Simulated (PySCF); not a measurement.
## Electronic structure of C4H11AlP2 in real space

Input

```
{"job": {"kind": "nmr", "xc": "PBE0", "basis": "pcSseg-1"}, "charge": 0, "multiplicity": 1}
C     -2.944737     0.446183     1.412279
C     -1.851703    -0.150999     0.962413
C     -1.014074     0.383593    -0.114194
C     -0.149730    -0.533391    -0.912080
P      0.820616     0.495672     0.274557
Al     2.183646    -1.580307     0.607995
P      1.480679     2.038842    -1.089235
H     -3.290687     1.380234     1.000270
H     -3.536344     0.022947     2.204437
H     -1.511199    -1.085689     1.390988
H     -1.415829     1.254466    -0.626628
H     -0.039325    -0.331346    -1.971021
H     -0.196422    -1.593241    -0.668956
H      3.350534    -0.824329     1.335564
H      2.438649    -2.010212    -0.883141
H      1.076243    -2.347064     1.414538
H      1.815889     2.923519    -0.063236
H      2.775033     1.517441    -1.139524
```

Launched as:

```sh
OMP_NUM_THREADS=1 python probes_run.py task.json out
```

Geometry: GFN2-xTB.

All numbers below come from PySCF, PBE0/pcSseg-1, SCF density, gas phase, non-relativistic.

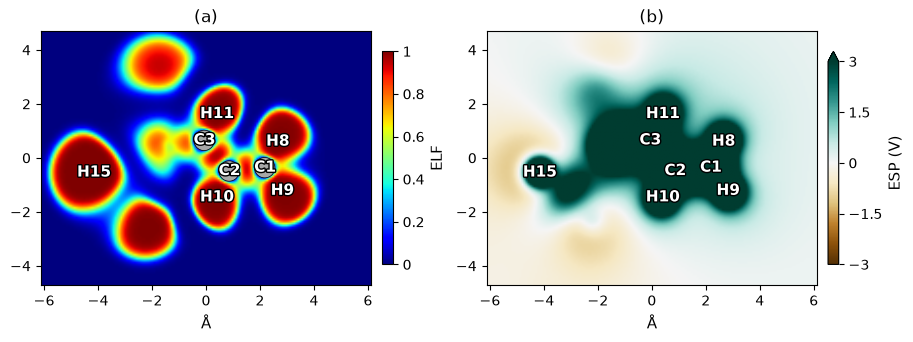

Figure 1. (a) ELF; (b) molecular electrostatic potential on the plane of atoms C1, C2 and C3. Grey discs cover the atomic cores in the ELF map.

What do the fields say about this system?

Answer. The plane passes through C and H nuclei.
C–C (1.32 Å): the ELF peaks at about 0.90 between the atoms: a short, multiple covalent bond.
C–H (1.08 Å): the ELF climbs to about 1 towards the hydrogen, as it does in any bond to H: a covalent bond by its length.
C–C (1.47 Å): the ELF peaks at about 0.95 between the atoms; a shared electron pair.
In this plane, outside the dense part of the molecule, the potential is most negative (−1.0 V) near H15.

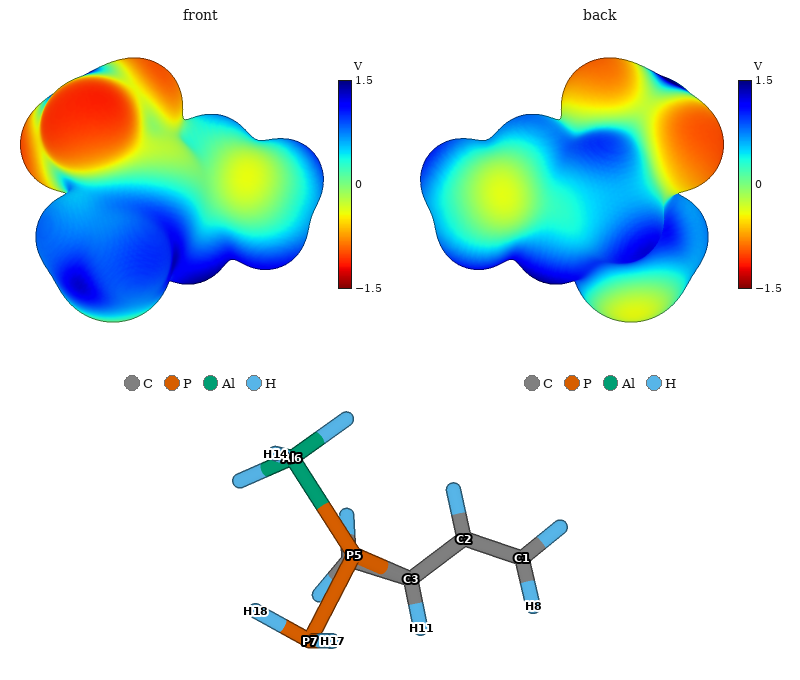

Figure 2. The molecular electrostatic potential painted on the density surface at 0.002 e/bohr³, seen from the front and from behind; the colour scale runs from red (negative) to blue (positive). The bare structure is drawn below in the same view.

Which sites attract a positive test charge, and which a negative one?

Answer. A positive charge is drawn to the negative regions and a negative charge to the positive ones. The most negative region (about −1.1 V) lies over H14, the most positive (about +1.4 V) over Al6 and H11.

How polar is the molecule by this calculation?

Answer. Its dipole moment is 3.89 D.

The PBE0/pcSseg-1 NMR shielding run behind this (18 atoms in its input) took 2.1 min of wall time on one thread (processor not recorded).
